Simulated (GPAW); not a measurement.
## P K-edge XANES of zinc-blende (GaP)₁₋ₓ(InP)ₓ at x = 0.875

What does the P K edge look like in zinc-blende (GaP)₁₋ₓ(InP)ₓ at x = 0.875?

Main program and level: GPAW 26.7.0; X-ray absorption from dipole matrix elements to empty bands, plane-wave PAW LDA.

### Step 1. Starting point

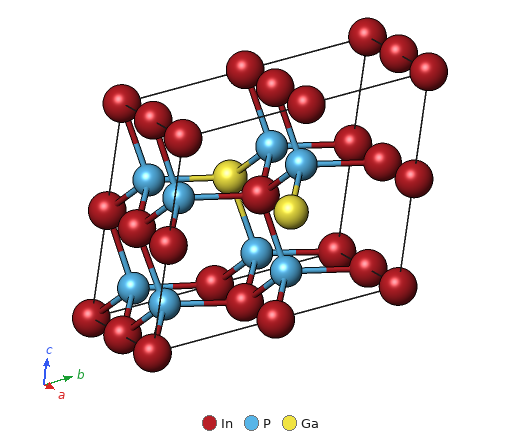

Start, viewed slightly off an axis; indium red, phosphorus blue, gallium yellow. Bonds to atoms that aren't drawn are left out. Some periodic images of atoms are drawn too.

The cell holds 16 atoms: 7 In, 8 P and 1 Ga. Its edges and angles: a = 8.226 Å, b = 8.226 Å, c = 8.226 Å, α = 60.0°, β = 60.0°, γ = 60.0°. 16-atom zinc-blende cell, 7 of 8 Ga sites taken by In at random, lattice constants typed for the ends and interpolated (Vegard).

### Step 2. Relaxation

The cell was built by hand, so its atoms are relaxed first: near-edge features follow bond lengths closely.

Input file relax.py:

```python
import numpy as np
from ase import Atoms
from ase.parallel import parprint, paropen
from gpaw import GPAW, PW, FermiDirac, Mixer, MixerDif, setup_paths
from ase.optimize import BFGS

atoms = Atoms('InPInPInPGaPInPInPInPInP',
    cell=[[0, 5.81675, 5.81675],
     [5.81675, 0, 5.81675],
     [5.81675, 5.81675, 0]],
    scaled_positions=[[0.998837, 0.999251, 0.99844],
     [0.123276, 0.124351, 0.119842],
     [0.999984, 0.001559, 0.499109],
     [0.126614, 0.123459, 0.624332],
     [0.998896, 0.500783, 0.000088],
     [0.123296, 0.626097, 0.127254],
     [0.99881, 0.501442, 0.499464],
     [0.124525, 0.624072, 0.625026],
     [0.501651, 0.000935, 0.001549],
     [0.625792, 0.125479, 0.126717],
     [0.502319, 0.997184, 0.498216],
     [0.623627, 0.121427, 0.622714],
     [0.501572, 0.497928, 0.999104],
     [0.624254, 0.620732, 0.126348],
     [0.498844, 0.5011, 0.497922],
     [0.623873, 0.621081, 0.623026]],
    pbc=True)
atoms.calc = GPAW(legacy_gpaw=True, mode=PW(400, force_complex_dtype=True), xc='LDA', setups={},
    kpts={'size': (3, 3, 3), 'gamma': True}, occupations=FermiDirac(0.08),
    charge=0, mixer=Mixer(0.1, 5, 50), maxiter=150,
    convergence={'density': 0.0001, 'eigenstates': 1e-6}, txt='relax.txt')
steps = []
opt = BFGS(atoms, logfile='-')
opt.attach(lambda: steps.append([atoms.get_potential_energy(), float(np.linalg.norm(atoms.get_forces(), axis=1).max())]))
done = opt.run(fmax=0.05, steps=30)
out = dict(done=bool(done), steps=steps, frac=atoms.get_scaled_positions().tolist())
import json
with paropen('out.json', 'w') as f:
    json.dump(out, f)
```

Launch:

```bash
$ OMP_NUM_THREADS=1 mpirun -n 4 gpaw python relax.py
```

Numbers of over 12 decimals in the logs are rounded to 6 here.

The log of the run:

```text
Input parameters:
  convergence: {density: 0.0001,
                eigenstates: 1e-06}
  kpts: {gamma: True,
         size: (3, 3, 3)}
  maxiter: 150
  mixer: {backend: pulay,
          beta: 0.1,
          method: separate,
          nmaxold: 5,
          weight: 50}
  mode: {ecut: 400.0,
         force_complex_dtype: True,
         name: pw}
  occupations: {fixmagmom: False,
                name: fermi-dirac,
[...]
Forces in eV/Ang:
[...]
14 In    0.03704    0.01267    0.02067
 15 P     0.01279   -0.00995    0.00635
Step     Time          Energy          fmax
BFGS:    0 03:40:51      -78.132028        1.045861
BFGS:    1 03:41:35      -78.194987        0.887581
BFGS:    2 03:42:30      -78.354915        0.162769
BFGS:    3 03:42:53      -78.356474        0.156538
BFGS:    4 03:43:37      -78.358911        0.070594
BFGS:    5 03:44:05      -78.359389        0.044271
[key lines of the parts left out:]
Converged after 5 iterations.
Dipole moment: (-19.378916, -21.856873, -21.705090) |e|*Ang
Free energy:    -78.359389
Fermi level: 4.95191
```

Elapsed: 4.6 min, on 4 MPI ranks of Arm Neoverse V1, shared host; peak memory 0.37 GiB; 18 min of CPU time.

In 5 steps the energy fell by 228 meV (energies extrapolated to zero smearing) and the largest force to 0.044 eV/Å. Atom 4 (P; the text counts from 1, the script from 0) is among those that moved most, by 0.10 Å.

### Step 3. Ground state of the crystal

The ground state comes first: it tells whether the system has a gap, which decides how the excited electron is treated.

Input file scf.py:

```python
import numpy as np
from ase import Atoms
from ase.parallel import parprint, paropen
from gpaw import GPAW, PW, FermiDirac, Mixer, MixerDif, setup_paths
from gpaw.test import gen
setup_paths.insert(0, '.')
gen('P', name='nch1s', xcname='LDA', corehole=(1, 0, 0), write_xml=True)
from gpaw.mpi import world
world.barrier()

atoms = Atoms('InPInPInPGaPInPInPInPInP',
    cell=[[0, 5.81675, 5.81675],
     [5.81675, 0, 5.81675],
     [5.81675, 5.81675, 0]],
    scaled_positions=[[0.0003313, 0.9990308, 0.9978827],
     [0.1254856, 0.124545, 0.122753],
     [0.9998954, 0.0008444, 0.497741],
     [0.1208932, 0.1386895, 0.6184803],
     [0.9997774, 0.499727, 0.0000785],
     [0.1200183, 0.6195817, 0.1393002],
     [0.9995725, 0.4995644, 0.5003971],
     [0.1188541, 0.6209617, 0.6202845],
     [0.5002104, 0.9997056, 0.0000422],
     [0.6249594, 0.1245508, 0.1248655],
     [0.5005069, 0.9966627, 0.500315],
     [0.6247418, 0.1227549, 0.6252326],
     [0.4993512, 0.5000106, 0.9988667],
     [0.6244704, 0.6249112, 0.124056],
     [0.4983946, 0.4979253, 0.4992391],
     [0.6387164, 0.6174316, 0.6196014]],
    pbc=True)
atoms.calc = calc = GPAW(legacy_gpaw=True, mode=PW(400, force_complex_dtype=True), xc='LDA', setups={1: 'nch1s'},
    kpts={'size': (3, 3, 3), 'gamma': True}, occupations=FermiDirac(0.05),
    charge=0, mixer=Mixer(0.1, 5, 50), maxiter=150,
    convergence={'density': 0.0001, 'eigenstates': 1e-6}, txt='scf.txt')
energy = atoms.get_potential_energy() + calc.get_reference_energy()
ef = calc.get_fermi_level()
out = dict(energy=energy, fermi=ef, forces=atoms.get_forces().tolist())
parprint(f'all-electron energy {energy:.4f} eV, Fermi level {ef:.4f} eV')
ev = np.array([[calc.get_eigenvalues(k, s) for k in range(len(calc.get_ibz_k_points()))] for s in range(calc.get_number_of_spins())])
out['homo'], out['lumo'], out['counts'] = ev[ev < ef].max(), ev[ev > ef].min(), sorted(set((ev < ef).sum((0, 2)).tolist()))
out['filled'] = (ev[:, 0] < ef).sum(1).tolist()
import json
with paropen('out.json', 'w') as f:
    json.dump(out, f)
```

Launch:

```bash
$ OMP_NUM_THREADS=1 mpirun -n 4 gpaw python scf.py
```

The log of the run:

```text
Input parameters:
  convergence: {density: 0.0001,
                eigenstates: 1e-06}
  kpts: {gamma: True,
         size: (3, 3, 3)}
  maxiter: 150
  mixer: {backend: pulay,
          beta: 0.1,
          method: separate,
          nmaxold: 5,
          weight: 50}
  mode: {ecut: 400.0,
         force_complex_dtype: True,
         name: pw}
  occupations: {fixmagmom: False,
                name: fermi-dirac,
                width: 0.05}
  setups: {1: nch1s}

Initialize ...

[... PAW data sets ...]

Reference energy: -1245828.935517  # eV

Spin-paired calculation

[... convergence settings ...]
Symmetries present (total): 1
  [... symmetry matrices ...]

27 k-points: 3 x 3 x 3 Monkhorst-Pack grid
14 k-points in the irreducible part of the Brillouin zone
       k-points in crystal coordinates                weights
   0:     0.00000000    0.00000000    0.00000000          1/27
   1:     0.00000000    0.00000000    0.33333333          2/27
   2:     0.00000000    0.33333333   -0.33333333          2/27
   3:     0.00000000    0.33333333    0.00000000          2/27
   4:     0.00000000    0.33333333    0.33333333          2/27
   5:     0.33333333   -0.33333333   -0.33333333          2/27
   6:     0.33333333   -0.33333333    0.00000000          2/27
   7:     0.33333333   -0.33333333    0.33333333          2/27
   8:     0.33333333    0.00000000   -0.33333333          2/27
   9:     0.33333333    0.00000000    0.00000000          2/27
          ...
  13:     0.33333333    0.33333333    0.33333333          2/27

Wave functions: Plane wave expansion
  Cutoff energy: 400.000 eV
  Number of coefficients (min, max): 7119, 7150
  Pulay-stress correction: 0.000000 eV/Ang^3 (de/decut=0.000000)
  Using FFTW library
  Wavefunction extrapolation:
    Improved wavefunction reuse through dual PAW basis

Occupation numbers: Fermi-Dirac:
  width: 0.0500  # eV

Eigensolver
   Davidson(niter=2)

Densities:
  Coarse grid: 40*40*40 grid
  Fine grid: 80*80*80 grid
  Total Charge: 0.000000

Density mixing:
  Method: separate
  Backend: pulay
  Linear mixing parameter: 0.1
  old densities: 5
  Width of damping distribution: 1.1
  Damping of long wavelength oscillations: 50

[... Hamiltonian set-up ...]
Number of atoms: 16
Number of atomic orbitals: 99
Number of bands in calculation: 85
Number of valence electrons: 134
Bands to converge: occupied

... initialized

Initializing position-dependent things.

Density initialized from atomic densities
Creating initial wave functions:
  85 bands from LCAO basis set

                       Ga

              In         P  In
               In  In         In
                P
                     In            In
                  P

         P             P

               P
                P

       P

Atomic positions and initial magnetic moments

Positions:
   0 In    11.615547    5.806361    5.813039    ( 0.0000,  0.0000,  0.0000)
   1 P      1.438471    1.443942    1.454365    ( 0.0000,  0.0000,  0.0000)
   2 In     2.900147    8.711377    5.821053    ( 0.0000,  0.0000,  0.0000)
   3 P      4.404267    4.300751    1.509928    ( 0.0000,  0.0000,  0.0000)
   4 In     2.907244    5.815912    8.722242    ( 0.0000,  0.0000,  0.0000)
   5 P      4.414226    1.508391    4.302068    ( 0.0000,  0.0000,  0.0000)
   6 Ga     5.816526    8.724948    8.720105    ( 0.0000,  0.0000,  0.0000)
[...]
13 P      4.356555    4.353991    7.267340    ( 0.0000,  0.0000,  0.0000)
  14 In     5.800256    5.802986    5.795344    ( 0.0000,  0.0000,  0.0000)
  15 P      7.195512    7.319320    7.306699    ( 0.0000,  0.0000,  0.0000)

Unit cell:
           periodic     x           y           z      points  spacing
  1. axis:    yes    0.000000    5.816750    5.816750    40     0.1679
  2. axis:    yes    5.816750    0.000000    5.816750    40     0.1679
  3. axis:    yes    5.816750    5.816750    0.000000    40     0.1679

  Lengths:   8.226127   8.226127   8.226127
  Angles:   60.000000  60.000000  60.000000

Effective grid spacing dv^(1/3) = 0.1832

iter:   1   -81.151642
iter:   2   -80.143698   -1.68  -1.10
iter:   3   -78.498057   -1.52  -1.17
iter:   4   -78.431995   -3.11  -1.54
iter:   5   -78.399409   -2.77  -1.63
iter:   6   -78.379643c  -2.85  -2.28
iter:   7   -78.359347c  -3.86  -2.29
iter:   8   -78.358724c  -4.98  -2.73
iter:   9   -78.358246c  -4.86  -2.84
iter:  10   -78.358371c  -4.82  -3.26
iter:  11   -78.358063c  -5.42  -3.19
iter:  12   -78.358055c  -6.41c -3.72
iter:  13   -78.358030c  -6.24c -3.97
iter:  14   -78.358025c  -7.19c -4.03c

Converged after 14 iterations.

Dipole moment: (-19.375070, -21.855496, -21.703578) |e|*Ang

Energy contributions relative to reference atoms: (reference = -1245828.935517)

Kinetic:       +161.236516
Potential:     -149.028022
External:        +0.000000
XC:             -92.584729
Entropy (-ST):   -0.000698
Local:           +2.018559
SIC:             +0.000000
--------------------------
Free energy:    -78.358374
Extrapolated:   -78.358025

Showing only first 2 kpts
 Kpt  Band  Eigenvalues  Occupancy
  0    65      4.66847    1.98895
  0    66      4.66910    1.98882
  0    67      5.13234    0.03312
  0    68      5.83581    0.00000

  1    65      4.35807    1.99998
  1    66      4.35977    1.99998
  1    67      6.00053    0.00000
  1    68      6.37914    0.00000

Fermi level: 4.92814

Gap: 0.463 eV
Transition (v -> c):
  (s=0, k=0, n=66, [0.00, 0.00, 0.00]) -> (s=0, k=0, n=67, [0.00, 0.00, 0.00])
No difference between direct/indirect transitions

Forces in eV/Ang:
  0 In    0.00181    0.00348    0.00009
  1 P     0.01696   -0.00491   -0.01080
  2 In   -0.00231    0.03031   -0.01309
  3 P    -0.00227    0.01362   -0.01947
  4 In   -0.01097   -0.01397    0.01205
  5 P    -0.00417   -0.01615    0.00835
  6 Ga   -0.01401   -0.01101   -0.00255
[...]
13 P    -0.00618    0.01563   -0.01202
 14 In    0.02991    0.01381    0.01775
 15 P     0.01454   -0.01132    0.00476
Scalar-relativistic atomic LDA calculation for P (Phosphorus, Z=15)
Core hole in 1s state (1s occupation: 2.0)
450 radial gridpoints.
|------------------------------------------------|
|------------------------------------------------|
[... the atom generator's iteration count ...]

Energy contributions:
-------------------------
Kinetic:     +341.479749
XC:           -21.839194
Potential:   -660.402537
-------------------------
Total:       -340.761981

state      eigenvalue         ekin         rmax
-----------------------------------------------
1s^2.0 :   -76.281580   106.327718        0.068
2s^2.0 :    -6.362337    15.621703        0.420
2p^6.0 :    -4.575935    14.804944        0.354
3s^2.0 :    -0.515028     2.181743        1.565
3p^3.0 :    -0.205646     1.462587        1.827
-----------------------------------------------
(units: Bohr and Hartree)

Generating PAW setup
Kinetic energy of the core from tauc = 333.550059
Cutoffs:
rc(s)=1.800
rc(p)=1.800
rc(d)=1.800
rc(vbar)=1.620
rc(comp)=1.800
rc(nct)=1.800

Kinetic energy of the core states: 332.728503
Charge: 0.0
Core electrons: 10.0
Valence electrons: 5.0
Pseudo-core charge: 0.181656
Shape function alpha=3.086
Pseudo-electron charge 5.454854
state    eigenvalue         norm
--------------------------------
3s(2) :    -0.515028     1.126397
*s    :     0.484972
3p(3) :    -0.205646     1.006802
*p    :     0.794354
*d    :     0.000000
--------------------------------

Diagonalizing with gridspacing h=0.050

state   all-electron     PAW
-------------------------------
3s:      -0.515028    -0.515337
3p:      -0.205646    -0.205904
*d:                    0.038554
*f:                    0.072541
-------------------------------
all-electron energy -1245907.2935 eV, Fermi level 4.9281 eV
```

The job ended after 81 s (4 MPI ranks; peak memory 0.37 GiB).

The mesh shows a gap of 0.46 eV. The excited electron is kept all the same, so that all members of the series, with or without a gap, are treated alike.

### Step 4. Reference energy of the cell

The photon energy needs a difference of total energies, so the cell and mesh of the coming hole run are first run without a hole.

Edit scf.py of step 3 so:

```diff
@@ -32,3 +32,3 @@
 atoms.calc = calc = GPAW(legacy_gpaw=True, mode=PW(400, force_complex_dtype=True), xc='LDA', setups={1: 'nch1s'},
-    kpts={'size': (3, 3, 3), 'gamma': True}, occupations=FermiDirac(0.05),
+    kpts={'size': (3, 3, 3), 'gamma': True}, occupations=FermiDirac(0.02),
     charge=0, mixer=Mixer(0.1, 5, 50), maxiter=150,
```

The log of the run:

```text
Input parameters:
  convergence: {density: 0.0001,
                eigenstates: 1e-06}
  kpts: {gamma: True,
         size: (3, 3, 3)}
  maxiter: 150
  mixer: {backend: pulay,
          beta: 0.1,
          method: separate,
          nmaxold: 5,
          weight: 50}
  mode: {ecut: 400.0,
         force_complex_dtype: True,
         name: pw}
  occupations: {fixmagmom: False,
                name: fermi-dirac,
[...]
3s(2) :    -0.515028     1.126397
*s    :     0.484972
3p(3) :    -0.205646     1.006802
*p    :     0.794354
*d    :     0.000000
--------------------------------

Diagonalizing with gridspacing h=0.050

state   all-electron     PAW
-------------------------------
3s:      -0.515028    -0.515337
3p:      -0.205646    -0.205904
*d:                    0.038554
*f:                    0.072541
-------------------------------
all-electron energy -1245907.2938 eV, Fermi level 4.9111 eV
[key lines of the parts left out:]
Converged after 14 iterations.
Dipole moment: (-19.374558, -21.855187, -21.703270) |e|*Ang
Free energy:    -78.358251
Fermi level: 4.91106
```

The job ended after 82 s (4 MPI ranks; peak memory 0.37 GiB; 5.4 min of CPU time).

Reference energy: -1245907.294 eV with the cores included.

(Continued in part 2 of 2.)

[Banner, clock and machine lines of the logs are left out without a mark of their own.]

[Logs are printed without paths, hosts, clocks, repeated set-up lines and the standing remarks that a program may print on its own settings, such as how far it seeks lower states.]

[Hosts, paths, dates, database ids (printed as entryN), source tags and the programs' standing remarks are cut or masked in the printed files.]

[Lists of maxima count a maximum above −3 eV only where it reaches 4 % of the highest in the window and stands out from its surroundings by 2 % of it (1.5 % where it reaches 55 %); shoulders and weaker maxima are passed over, and of the rest the first, up to two pre-edge ones and the few strongest are named.]
